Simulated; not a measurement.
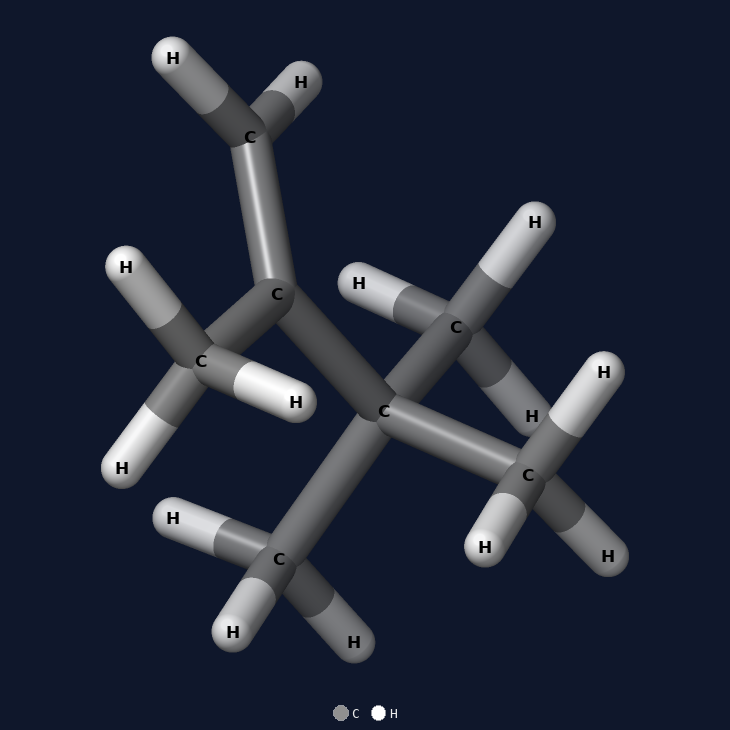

The structure as it stands in the input.

Input:

```yaml
crystal:
  periodic: [false, false, false]
  atoms:
    - {symbol: C, position_ang: [-0.093295, -1.919862, 0.922699]}
    - {symbol: C, position_ang: [0.367902, -0.942625, 0.146642]}
    - {symbol: C, position_ang: [1.607145, -1.165014, -0.669809]}
    - {symbol: C, position_ang: [-0.304768, 0.418762, 0.037408]}
    - {symbol: C, position_ang: [-0.741952, 0.660733, -1.411992]}
    - {symbol: C, position_ang: [-1.535900, 0.524684, 0.930079]}
    - {symbol: C, position_ang: [0.682946, 1.516125, 0.449848]}
    - {symbol: H, position_ang: [0.416843, -2.875976, 0.968735]}
    - {symbol: H, position_ang: [-0.979604, -1.815573, 1.534335]}
    - {symbol: H, position_ang: [1.419524, -1.027400, -1.738143]}
    - {symbol: H, position_ang: [2.402355, -0.466318, -0.395759]}
    - {symbol: H, position_ang: [1.986740, -2.176761, -0.524454]}
    - {symbol: H, position_ang: [0.107772, 0.683862, -2.096811]}
    - {symbol: H, position_ang: [-1.430005, -0.119361, -1.747278]}
    - {symbol: H, position_ang: [-1.254548, 1.623194, -1.491733]}
    - {symbol: H, position_ang: [-1.984045, 1.515501, 0.822125]}
    - {symbol: H, position_ang: [-1.281757, 0.386138, 1.983614]}
    - {symbol: H, position_ang: [-2.293384, -0.214791, 0.659832]}
    - {symbol: H, position_ang: [1.038441, 1.357973, 1.471203]}
    - {symbol: H, position_ang: [1.550604, 1.554053, -0.211426]}
    - {symbol: H, position_ang: [0.194485, 2.493355, 0.407887]}
basis:
  gaussian: {orbitals: def2-SVP}
hamiltonian: {xc: {name: r2SCAN}}
md: {timestep: 0.5 fs, n_steps: 30, ensemble: nvt_langevin, temperature: 700, initial_velocities: maxwell_boltzmann, friction: 0.01, seed: 718}
```

It was started with:

```sh
dft run in.yaml --threads 2 --pin off --events-out ev --progress --plain --max-ram 32768MiB --backend cpu
```

What the program printed (its end):

```
mean field -7476.23988530 eV, -274.7467482075 hartree, gradient 2.3e-5 eV, S^2 0.000000; 1 other end points of the search recorded, 0 dependent functions left out
the calculation of the forces begins
reference -7476.23989734 eV, -274.7467486499 hartree; 28, 28 occupied and 140, 140 virtual orbitals, 1918 factors
md step    30: t =    15.00 fs  T =   415.8 K  F+E_penalty+E_count = -7476.23988530 eV  E_kin = 1.128670 eV  (29 SCF iters)
Total energy: -7476.23989734 eV, -274.7467486499 hartree
Atom 0 at    -0.117424    -1.793029     1.036112 Å, force     0.558358    -3.367721     1.016985 eV/Å
Atom 1 at     0.429589    -0.870069     0.242034 Å, force    -0.191630    -0.304718    -1.684994 eV/Å
Atom 2 at     1.578675    -1.215943    -0.690180 Å, force     2.293884     0.193969     0.597401 eV/Å
Atom 3 at    -0.299092     0.435622     0.004867 Å, force    -0.978493     0.297378     0.621479 eV/Å
Atom 4 at    -0.727169     0.626983    -1.475792 Å, force     0.439050     2.052168     0.331685 eV/Å
Atom 5 at    -1.621633     0.396693     0.850717 Å, force     1.010467     0.421509    -0.103368 eV/Å
Atom 6 at     0.640174     1.531738     0.496018 Å, force     0.034091     0.688315     0.115573 eV/Å
Atom 7 at     0.301586    -2.909056     0.970483 Å, force    -0.660673     2.377357     0.515556 eV/Å
Atom 8 at    -0.955872    -1.637989     1.781157 Å, force     0.955404    -0.250640    -1.148963 eV/Å
Atom 9 at     1.319742    -1.219677    -1.753351 Å, force    -0.310357    -0.167594    -0.155421 eV/Å
Atom 10 at     2.553553    -0.565362    -0.673492 Å, force    -1.822978    -0.297197     0.338141 eV/Å
Atom 11 at     2.051836    -2.188108    -0.421511 Å, force    -0.641004     0.056681    -0.189081 eV/Å
Atom 12 at     0.094381     0.421828    -2.185388 Å, force    -0.406766    -0.303155    -0.024083 eV/Å
Atom 13 at    -1.670661     0.125821    -1.657010 Å, force    -0.119363    -0.811537    -0.481078 eV/Å
Atom 14 at    -0.994492     1.724989    -1.668457 Å, force     0.392690    -1.006296     0.444387 eV/Å
Atom 15 at    -2.144349     1.359342     0.704387 Å, force    -0.144931    -0.215784     0.212307 eV/Å
Atom 16 at    -1.343265     0.235412     1.922063 Å, force    -0.470382     0.431278    -0.487895 eV/Å
Atom 17 at    -2.231277    -0.467037     0.516049 Å, force    -0.039675     0.465899     0.118093 eV/Å
Atom 18 at     1.008082     1.241440     1.483338 Å, force    -0.028899     0.123300     0.456403 eV/Å
Atom 19 at     1.550468     1.564167    -0.118122 Å, force    -0.022447     0.228651    -0.273487 eV/Å
Atom 20 at     0.194632     2.558756     0.571642 Å, force     0.153653    -0.611864    -0.219642 eV/Å
Dipole moment:     0.024511     0.051586    -0.092567 e Å
```

Self-consistency was reached.

The run behind this (21 atoms in its input) took 2.9 min on 2 threads of AMD EPYC 7R13. The host was shared with other jobs. The program was a development build.
